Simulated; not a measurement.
**MgBiS3 (built on the sites of a database entry of BaBiO3): a soft mode frozen in**

Wanted: the energy along a soft mode of MgBiS3 (built on the sites of a database entry of BaBiO3) and the structure at the end.

Main program and level: unnamed code; DFT RPBE, scalar-relativistic, plane waves, PAW.

The structure was built from a prototype and need not be the compound's stable phase.

### Step 1. The starting structure

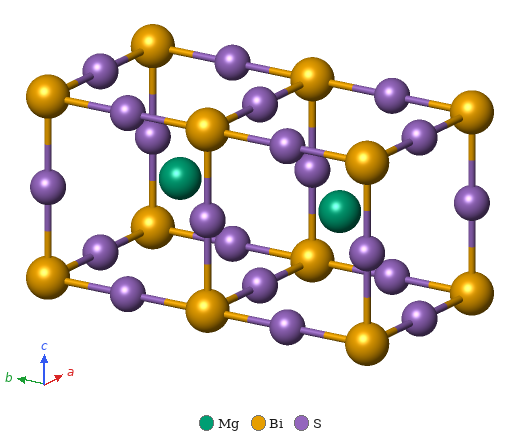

The starting structure, seen from a free direction (magnesium teal, bismuth orange, sulfur purple). 1×2×1 cells are drawn. Some periodic images of atoms are drawn too.

### Step 2. The dispersion

The cell comes from relaxations at this level that are not shown. Stability and thermal properties need the whole zone. Linear response on a 2×2×2 q mesh gives force constants as far as a supercell of that size would.

Contents of input.yaml:

```yaml
crystal:
  lattice:
    - [5.2242540258, 0.0, 0.0]
    - [0.0, 5.2242540258, 0.0]
    - [0.0, 0.0, 5.2242540258]
  atoms:
    - { symbol: Mg, position: [0.5, 0.5, 0.5] }
    - { symbol: Bi, position: [0.0, 0.0, 0.0] }
    - { symbol: S, position: [0.0, 0.5, 0.0] }
    - { symbol: S, position: [0.5, 0.0, 0.0] }
    - { symbol: S, position: [0.0, 0.0, 0.5] }
kpoints:
  mp_grid: { grid: [8, 8, 8] }
hamiltonian:
  xc: rpbe
scf:
  occupations: { method: methfessel_paxton, width: 0.2 }
output:
  eigenvalues: true
phonons:
  method: dfpt
  qmesh: [2, 2, 2]
  temperatures: { t_max: 1000, t_step: 50 }
  qpath:
    path:
      - [[0.0, 0.0, 0.0], [0.0, 0.5, 0.0], [0.5, 0.5, 0.0], [0.0, 0.0, 0.0], [0.5, 0.5, 0.5], [0.0, 0.5, 0.0]]
      - [[0.5, 0.5, 0.5], [0.5, 0.5, 0.0]]
    npoints: 10
```

The run is started by

```bash
$ dft run input.yaml --threads 8 --pin off --max-ram 14336MiB --backend cpu --events-out ev --progress --plain --runs-dir out
```

Numbers of over 12 decimals in the logs are rounded to 6 here.

The program printed:

```text
Engine: dft, x86_64-unknown-linux-gnu
Pseudopotentials: kind: paw
Pseudopotential: Mg, paw, valence charge 10, recommended cutoff 420 eV (normal), Mg.paw
Pseudopotential: Bi, paw, valence charge 15, recommended cutoff 420 eV (normal), Bi.paw
Pseudopotential: S, paw, valence charge 6, recommended cutoff 420 eV (normal), S.paw
Functional definition: RPBE
  parameter kappa = 0.804
  parameter beta = 0.066725
  exchange = rpbe_x(kappa = kappa, mu = beta*pi^2/3)
  correlation = pbe_c(beta = beta)
Crystal: 5 atoms, lattice volume = 142.585 Å³
Basis set: ecut = 420 eV, 2801 PW (Γ), exchange–correlation on 72×72×72 points (8 copies of the dense FFT grid, shifted against one another)
Bands: 27, of which v1, the nominal top of the filled ones, is band 22 counted from 1 (21 counted from 0)
Symmetry: 48 space group operations
k-points: 35 of 512
Non-local potential: Mg, projectors of the file, l = 0: 3, l = 1: 2, l = 2: 1
Non-local potential: Bi, projectors of the file, l = 0: 2, l = 1: 2, l = 2: 2, l = 3: 2
Non-local potential: S, projectors of the file, l = 0: 2, l = 1: 2, l = 2: 2
PAW form: soft (Blöchl's): semilocal exchange-correlation on the pseudo side does not see the compensation charge
PAW frozen core: Mg, regenerated for the run's functional, and the local potential with it (the file was generated under x = pbe(κ = 0.804, μ = 0.219515), c = pbe(β = 0.066725))
PAW frozen core: Bi, regenerated for the run's functional, and the local potential with it (the file was generated under x = pbe(κ = 0.804, μ = 0.219515), c = pbe(β = 0.066725))
PAW frozen core: S, regenerated for the run's functional, and the local potential with it (the file was generated under x = pbe(κ = 0.804, μ = 0.219515), c = pbe(β = 0.066725))
PAW one-centre angular grid: Mg, 110 points (default); XC on 64 Gauss nodes
PAW one-centre angular grid: Bi, 590 points (default); XC on 64 Gauss nodes
PAW one-centre angular grid: S, 110 points (default); XC on 64 Gauss nodes
Initial density: superposition of atomic densities (neutral atoms: chi_scale 0, normalization atom), corrected by the library's trained network
Initial wavefunctions: pseudopotential atomic-orbital guess
Functional: x = rpbe, c = pbe(β = 0.066725)
SCF iter   1: F=—  HF=-17054.264198 eV  |F-HF|=—  |Δ(HF+E_count)|=         —  Δρ=3.57e-3  dr2=6.80e-2  ethr=1.77e-3  ⟨swp⟩=6.4  Hψ=4465  notcnv=0
preconditioner: auto → Kerker (q_TF=auto, 2.234 Å⁻¹)  [metal: Δε(μ)=0.018 eV  Ē_g=8.273 eV  σ=0.200 eV  W_gap=0.07  n_scr=26 (ndim 8)  ℏωp=15.5 eV  f_vac=0.006  D(μ)=3.83/eV (n_scr^D=26)]
SCF iter   2: F=—  HF=-17054.255197 eV  |F-HF|=—  |Δ(HF+E_count)|=   9.00e-3  S|Δr|=    0.00e0  Δρ=2.49e-3  dr2=3.62e-2  ethr=1.58e-4  ⟨swp⟩=1.0  Hψ=1225  notcnv=0  defer=4
SCF iter   3: F=—  HF=-17054.247191 eV  |F-HF|=—  |Δ(HF+E_count)|=   8.01e-3  S|Δr|=    0.00e0  Δρ=6.61e-4  dr2=1.88e-3  ethr=8.41e-5  ⟨swp⟩=2.0  Hψ=1098  notcnv=0  defer=4
SCF iter   4: F=—  HF=-17054.246718 eV  |F-HF|=—  |Δ(HF+E_count)|=   4.74e-4  S|Δr|=    0.00e0  Δρ=2.70e-4  dr2=1.60e-4  ethr=4.38e-6  ⟨swp⟩=2.2  Hψ=1595  notcnv=0  defer=4
SCF iter   5: F=—  HF=-17054.246693 eV  |F-HF|=—  |Δ(HF+E_count)|=   2.43e-5  S|Δr|=    0.00e0  Δρ=7.05e-5  dr2=1.07e-5  ethr=3.71e-7  ⟨swp⟩=2.2  Hψ=1560  notcnv=0  defer=4
SCF iter   6: F=—  HF=-17054.246687 eV  |F-HF|=—  |Δ(HF+E_count)|=   6.16e-6  S|Δr|=    0.00e0  Δρ=2.98e-5  dr2=2.77e-6  ethr=2.50e-8  ⟨swp⟩=2.6  Hψ=1759  notcnv=0  defer=4
SCF iter   7: F=—  HF=-17054.246703 eV  |F-HF|=—  |Δ(HF+E_count)|=   1.61e-5  S|Δr|=    0.00e0  Δρ=7.72e-6  dr2=2.08e-7  ethr=6.43e-9  ⟨swp⟩=2.4  Hψ=1417  notcnv=0  defer=10
SCF iter   8: F=—  HF=-17054.246703 eV  |F-HF|=—  |Δ(HF+E_count)|=   1.85e-7  S|Δr|=    0.00e0  Δρ=2.80e-6  dr2=2.50e-8  ethr=4.83e-10  ⟨swp⟩=2.0  Hψ=1355  notcnv=0  defer=10
SCF iter   9: F=—  HF=-17054.246703 eV  |F-HF|=—  |Δ(HF+E_count)|=   2.64e-8  S|Δr|=    0.00e0  Δρ=8.73e-7  dr2=3.94e-9  ethr=5.82e-11  ⟨swp⟩=2.1  Hψ=1273  notcnv=0  defer=10
SCF iter  10: F=—  HF=-17054.246703 eV  |F-HF|=—  |Δ(HF+E_count)|=   1.63e-9  S|Δr|=    0.00e0  Δρ=2.82e-7  dr2=2.00e-10  ethr=9.17e-12  ⟨swp⟩=2.0  Hψ=1164  notcnv=0  defer=10
SCF iter  11: F=-17054.246703 eV  HF=-17054.246703 eV  |F-HF|=7.28e-12  |Δ(HF+E_count)|=  4.22e-10  S|Δr|=    0.00e0  Δρ=6.24e-8  dr2=9.32e-12  ethr=1.00e-12  ⟨swp⟩=9.5  Hψ=5705  notcnv=0
SCF 1 converged in 11 iterations: F = -17054.246703 eV  dr2 = 9.32e-12
  greatest PAW one-centre occupation: 1.000 electrons in one spin orbital (limit 2), on the Mg atom at site 0 (counted from 0), in its partial waves of l = 0
phonons: the bands overlap, so this run is a metal and interpolates without the dipole-dipole term. If the crystal is really an insulator or semiconductor, its LO-TO splitting is missing
NSCF: frozen V_eff on 35 k-points
NSCF: frozen V_eff on 125 k-points
DFPT response loops at q = (0, 0, 0) (fractional): preconditioner auto → Kerker (q_TF=auto, 2.234 Å⁻¹) (partly filled bands, converged f_vac=0.003); β = 1.00, the filter's whole step (`scf.mixing.beta` (0.50) is not read by the response loops under this deck's `scf.mixing.preconditioner`; to damp them name `kerker` or `kerker_dos`, under which they read `scf.mixing.beta`, and type it under 1.00, their step now; both keys bind the ground state too); Broyden in place of MSR1
NSCF: frozen V_eff on 250 k-points
DFPT response loops at q = (0, 0, -0.5) (fractional): mixed as the last ones told, above
NSCF: frozen V_eff on 250 k-points
DFPT response loops at q = (0, -0.5, -0.5) (fractional): mixed as the last ones told, above
NSCF: frozen V_eff on 250 k-points
DFPT response loops at q = (-0.5, -0.5, -0.5) (fractional): mixed as the last ones told, above
SCF converged after 11 iterations
Stability not checked: this state was not tested for a lower state beside it, because cold or Methfessel-Paxton smearing, or corrected tetrahedra, fill the levels in a way that the test cannot read (fill_not_monotonic; see scf.lower_state_search)
Free energy (F): -17054.246703 eV
Harris-Foulkes:  -17054.246703 eV  (|F-HF|=7.28e-12)
Internal energy: -17054.237570 eV  (E = F + TS)
E sigma→0 (E₀):  -17054.244420 eV
Entropy (-TS):   -0.009133 eV (-1.827 meV/atom)
Fermi energy:    4.631095 eV
--- Per-component energies (eV) ---
  E_band       = -578.438482
  E_kinetic    = 691.296880
  E_local      = -4107.198559  (includes V_loc(G=0)·N_el)
  E_nonlocal   = 743.953650
  E_hartree    = 1432.661360
  E_xc         = -468.279930
  E_vxc        = -437.808162  (∫ρ·V_xc dr)
  E_paw        = -12788.097897  (= ΣΔE_a)
  E_vpaw       = -334.004559  (= ΣTr[D̂ρ^β])
  E_aug_tail   = -0.000426  (compensation charges beyond the density's cutoff)
  E_ewald      = -2558.495293
  E_core_change = -0.077355  (= ΣΔE_core)
  E_smearing   = -0.009133  (= −TS)
  E_closure    = -0.000000  (closes the sum)
  Σ components = -17054.246703   (vs F -17054.246703, Δ=0.00e0)
--- Band table (eV; the first three rows and the last of 35) ---
  k-point 0: bands = [... 18 lower, 3.7167, 3.8471, 3.8471, 3.8471, 4.3013, 10.3506, 10.3506, 10.4770, ... 1 higher]
  k-point 1: bands = [... 18 lower, 3.6744, 3.7968, 3.8206, 3.8206, 4.7603, 9.7230, 10.0644, 10.0644, ... 1 higher]
  k-point 2: bands = [... 18 lower, 3.5141, 3.6815, 3.8177, 3.8177, 5.4357, 8.8637, 9.7686, 9.7686, ... 1 higher]
  k-point 34: bands = [... 18 lower, 4.3775, 4.7918, 4.7918, 4.7918, 6.3789, 6.3789, 6.3789, 6.9061, ... 1 higher]
--- Phonons (Γ-DFPT): 4 representative perturbations + reference (Σ response iterations 12) ---
  ASR residual: 3.257e-5 → 0.000e0 eV/Å²; symmetrization residual: 4.395e-6 eV/Å²
  ASR residual per site (eV/Å²): 2.03e-5 8.40e-7 3.26e-5 3.26e-5 3.26e-5
  Γ frequencies (cm⁻¹): -192.88 -192.88 -192.88 -178.11 -178.11 -178.11 0.00 0.00 0.00 26.49 26.49 26.49 265.80 265.80 265.80
--- Phonons (arbitrary-q DFPT): 4 irreducible q on the 2×2×2 mesh ---
  q = [0.0000, 0.0000, 0.0000] (star 1, of the zone-centre solve; hermiticity 1.17e-6, symmetrization 4.34e-12): -192.88 -192.88 -192.88 -178.11 -178.11 -178.11 0.00 0.00 0.00 26.49 26.49 26.49 265.80 265.80 265.80
  q = [0.0000, 0.0000, -0.5000] (star 3, 9 solved perturbations in 975 linear systems a pass and spin channel, the states on 125 of 512 k-point pairs; hermiticity 5.70e-7, symmetrization 3.78e-8): -183.09 -183.09 -172.37 -127.75 -127.75 -121.72 -105.71 -57.79 -57.79 32.39 32.39 116.66 270.96 270.96 332.58
  q = [0.0000, -0.5000, -0.5000] (star 3, 9 solved perturbations in 975 linear systems a pass and spin channel, the states on 125 of 512 k-point pairs; hermiticity 1.22e-6, symmetrization 2.34e-8): -186.60 -186.60 -171.69 -140.56 -119.41 -119.41 -40.26 4.74 4.74 43.82 123.17 123.17 277.60 320.83 335.97
  q = [-0.5000, -0.5000, -0.5000] (star 1, 4 solved perturbations in 350 linear systems a pass and spin channel, the states on 125 of 512 k-point pairs; hermiticity 9.96e-7, symmetrization 8.62e-8): -191.55 -191.55 -191.55 -172.99 -172.99 -172.99 106.89 106.89 106.89 125.64 125.64 125.64 320.11 320.11 341.03
  sum rule: each row above includes the acoustic sum rule's correction from the zone centre's row sums; it moved no ω² by more than (0.53 cm⁻¹)²
  mesh force constants: q→R imaginary residual 5.23e-18; ASR residual 3.257e-5 → 0.000e0 eV/Å²; symmetrization residual 1.421e-14 eV/Å²
  interpolated dispersion: 62 rows × 15 modes
  density of states and harmonic sums: on the 12×12×12 q-mesh, interpolated from the force constants of a 2×2×2 supercell (no non-analytic term)
  largest difference from the sums on the solved wave vectors: F 1.01e-1 eV, S 1.43e-4 and C_V 2.47e-5 eV/K
  zero-point energy: 0.076269 eV/cell   skipped modes (ω ≤ 0): 634, of them read as no rigid motion or as one in doubt: 631 (7.587e0 modes/cell left out, lowest -192.88 cm⁻¹)   left out of the sums: 5.06e-1 of the cell's modes: C_V's classical limit lies that fraction below 3 k_B per atom; for a crystal, a wire or a layer, F and S can be off by more, and a phonons.interpolated_qmesh denser along its periods is the remedy for the sampling
```

Elapsed: 86 s, on 8 threads of Intel Xeon Platinum 8488C (Sapphire Rapids), shared host; peak memory 1.6 GiB.

In the SCF lines HF is the Harris–Foulkes energy and dr2 the Hartree energy of the density residual, in eV; the loop may stop once dr2 is under the threshold and the program's other checks hold. Hψ counts applications of the Hamiltonian.

Numbers from this step:

* volume per atom: 28.52 Å³
* gap on the k-mesh: 0 eV
* sum-rule residual before enforcement: 3.26e-5 eV/Å²
* lowest frequency on the path: -192.9 cm⁻¹
* point group: m-3m
* highest frequency on the path or at a solved wavevector: 341.0 cm⁻¹
* highest optical mode at the zone centre (no LO-TO term): 265.8 cm⁻¹
* lowest optical zone-centre mode: -192.9 cm⁻¹
* lowest mode on the q mesh (acoustic modes at Γ apart): -192.9 cm⁻¹

Frequencies (cm⁻¹) solved at each irreducible wavevector; negative means imaginary. Frequencies by wavevector, by row:

```csv
q in reciprocal lattice units,star,mode 1,mode 2,mode 3,mode 4,mode 13,mode 14,mode 15
0 0 0,1,-192.9,-192.9,-192.9,-178.1,265.8,265.8,265.8
0 0 -0.5,3,-183.1,-183.1,-172.4,-127.8,271,271,332.6
0 -0.5 -0.5,3,-186.6,-186.6,-171.7,-140.6,277.6,320.8,336
-0.5 -0.5 -0.5,1,-191.6,-191.6,-191.6,-173,320.1,320.1,341
```

Interpolated from a 2×2×2 q mesh. The phonon branches at the labelled points (cm⁻¹):

```csv
point,branch 1,branch 2,branch 3,branch 4,branch 12,branch 13,branch 14,branch 15
Γ,-193,-193,-193,-178,26,266,266,266
X,-183,-183,-172,-128,117,271,271,333
M,-187,-187,-172,-141,123,278,321,336
Γ,-193,-193,-193,-178,26,266,266,266
R,-192,-192,-192,-173,126,320,320,341
X,-183,-183,-172,-128,117,271,271,333
jump to R,-192,-192,-192,-173,126,320,320,341
M,-187,-187,-172,-141,123,278,321,336
```

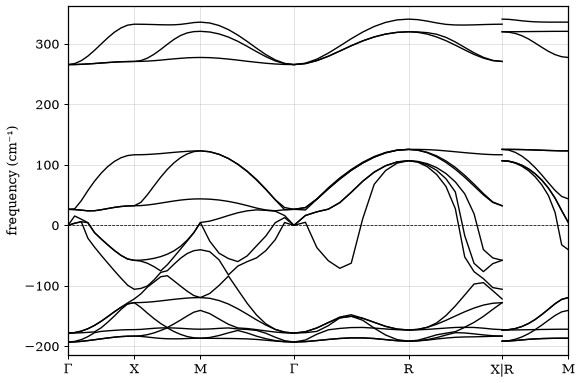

Phonon branches along the path.

Symmetry leaves 4 wavevectors to solve. The lowest mode among them, the acoustic zeros apart, lies at Γ and is imaginary, 192.9i cm⁻¹, so the energy falls along it.

### Step 3. The mode frozen in, largest atomic shift 0 Å

The mode followed lies at Γ with frequency 192.9i cm⁻¹ and is 3-fold degenerate, the softest among the wavevectors solved. At small amplitude the distorted cell has space group no. 38 by a symmetry search on the positions. The undistorted cell that holds it gives the zero of energy on the same k mesh.

input.yaml, the sections that differ from step 2:

```yaml
output:
  forces: true
  stress: true
  eigenvalues: true
# crystal, kpoints, hamiltonian, scf: as in step 2
# phonons: removed
```

The program printed:

```text
[...]
Crystal: 5 atoms, lattice volume = 142.585 Å³
Basis set: ecut = 420 eV, 2801 PW (Γ), exchange–correlation on 72×72×72 points (8 copies of the dense FFT grid, shifted against one another)
Bands: 27, of which v1, the nominal top of the filled ones, is band 22 counted from 1 (21 counted from 0)
Symmetry: 48 space group operations
[...]
k-points: 35 of 512
[...]
k-point 0: bands = [... 18 lower, 3.7167, 3.8471, 3.8471, 3.8471, 4.3014, 10.3508, 10.3508, 10.4770, ... 1 higher]
  k-point 1: bands = [... 18 lower, 3.6744, 3.7968, 3.8205, 3.8205, 4.7604, 9.7231, 10.0645, 10.0645, ... 1 higher]
  k-point 2: bands = [... 18 lower, 3.5141, 3.6815, 3.8177, 3.8177, 5.4357, 8.8638, 9.7686, 9.7686, ... 1 higher]
  k-point 34: bands = [... 18 lower, 4.3775, 4.7918, 4.7918, 4.7918, 6.3789, 6.3789, 6.3789, 6.9062, ... 1 higher]
[key lines of the parts left out:]
SCF converged after 8 iterations
Free energy (F): -17054.246703 eV
Fermi energy:    4.631101 eV
P = ⅓ Tr σ = -0.0006 GPa (-0.006 kbar)
```

It took 0.95 s on 8 threads; peak memory 0.64 GiB.

This run has no spin polarisation although its electron count is odd.

This step gave:

```yaml
pressure: -5.96e-4 GPa
energy_from_the_undistorted_cell: 0 meV/atom
```

### Step 4. The mode frozen in, largest atomic shift 0.6 Å

The atoms are moved along the unstable eigenvector, the largest shift by 0.6 Å, with the cell fixed.

input.yaml, the sections that differ from step 3:

```yaml
crystal:
  lattice:
    - [5.2242540258, 0.0, 0.0]
    - [0.0, 5.2242540258, 0.0]
    - [0.0, 0.0, 5.2242540258]
  atoms:
    - { symbol: Mg, position: [0.5, 0.5812104593, 0.5812104593] }
    - { symbol: Bi, position: [0.0, 0.0012638695, 0.0012638695] }
    - { symbol: S, position: [0.0, 0.495474624, -0.0326397475] }
    - { symbol: S, position: [0.5, -0.0326397475, -0.0326397475] }
    - { symbol: S, position: [0.0, -0.0326397475, 0.495474624] }
# kpoints, hamiltonian, scf, output: as in step 3
```

The program printed:

```text
[...]
Crystal: 5 atoms, lattice volume = 142.585 Å³
Basis set: ecut = 420 eV, 2801 PW (Γ), exchange–correlation on 72×72×72 points (8 copies of the dense FFT grid, shifted against one another)
Bands: 27, of which v1, the nominal top of the filled ones, is band 22 counted from 1 (21 counted from 0)
Symmetry: 4 space group operations
[...]
k-point 0: bands = [... 18 lower, 3.7270, 3.7673, 3.7700, 3.8398, 4.9274, 9.4344, 9.6978, 10.0039, ... 1 higher]
  k-point 1: bands = [... 18 lower, 3.6193, 3.7542, 3.7695, 3.8362, 5.2022, 9.3699, 9.7226, 9.9869, ... 1 higher]
  k-point 2: bands = [... 18 lower, 3.4683, 3.7068, 3.7613, 3.7772, 5.7550, 8.9505, 9.7738, 9.8670, ... 1 higher]
  k-point 104: bands = [... 18 lower, 4.5390, 4.7485, 4.7718, 5.0394, 5.8908, 6.3883, 6.5052, 7.2146, ... 1 higher]
[key lines of the parts left out:]
SCF converged after 6 iterations
Free energy (F): -17055.032630 eV
Fermi energy:    4.617962 eV
P = ⅓ Tr σ = 0.4373 GPa (4.373 kbar)
```

Run time: 2.9 s. Hardware: 8 threads; peak memory 0.75 GiB.

This step gave:

```
pressure                         : 0.4373 GPa
energy from the undistorted cell : -157.5 meV/atom
```

The energy, extrapolated to zero smearing, is -157.47 meV/atom against the undistorted cell.

The run ends at a pressure of 0.44 GPa, with forces up to 1.6 eV/Å.

### Step 5. Energy along the mode, all amplitudes (two of the runs are shown above)

An imaginary frequency means negative curvature, so the energy should fall and then rise again as anharmonic terms take over.

Numbers from this step:

| Property | Result |
| --- | --- |
| depth at the lowest point sampled | 157.5 meV/atom |
| largest atomic shift at that point | 0.6 Å |

The energy from the parent by largest atomic shift:

```csv
largest atomic shift (Å),energy from the parent (meV/atom)
0.000,0
0.040,-0.763
0.080,-3.05
0.140,-9.34
0.220,-23.0
0.320,-48.3
0.450,-93.3
0.600,-157
```

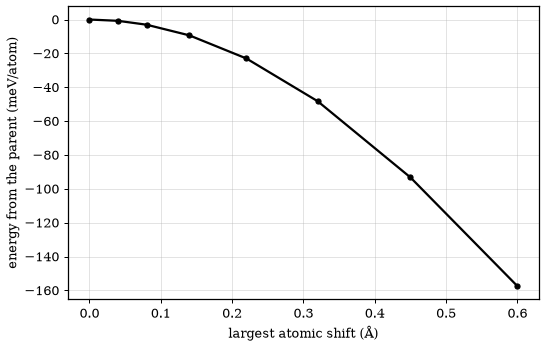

Energy from the parent against largest atomic shift.

Displacement at unit largest shift by atom:

```csv
atom,x (Å),y (Å),z (Å),size
Mg1,0.000,0.707,0.707,1.000
Bi2,0.000,0.011,0.011,0.016
S3,0.000,-0.039,-0.284,0.287
S4,0.000,-0.284,-0.284,0.402
S5,0.000,-0.284,-0.039,0.287
```

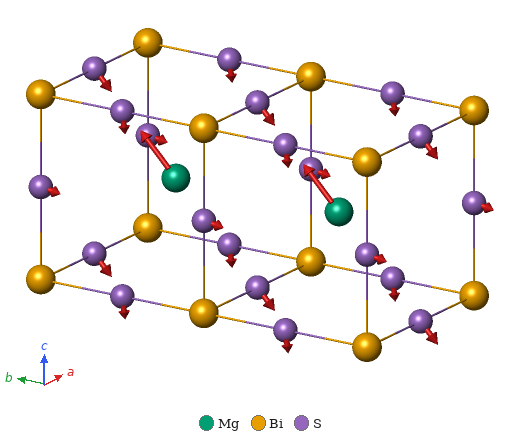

Displacement at unit largest shift as arrows, the longest 1.000 Å. 1×2×1 cells are drawn. Some periodic images of atoms are drawn too.

The lowest of the steps tried is the last one, at 0.6 Å, 157 meV/atom below the parent; the bottom of the well need not coincide with a step.

[end of part 1 of 3]

[Logs are printed without paths, hosts, clocks, repeated set-up lines and the standing remarks that a program may print on its own settings, such as how far it seeks lower states.]

[Hosts, paths, dates, database ids (printed as entryN), source tags and the programs' standing remarks are cut or masked in the printed files.]
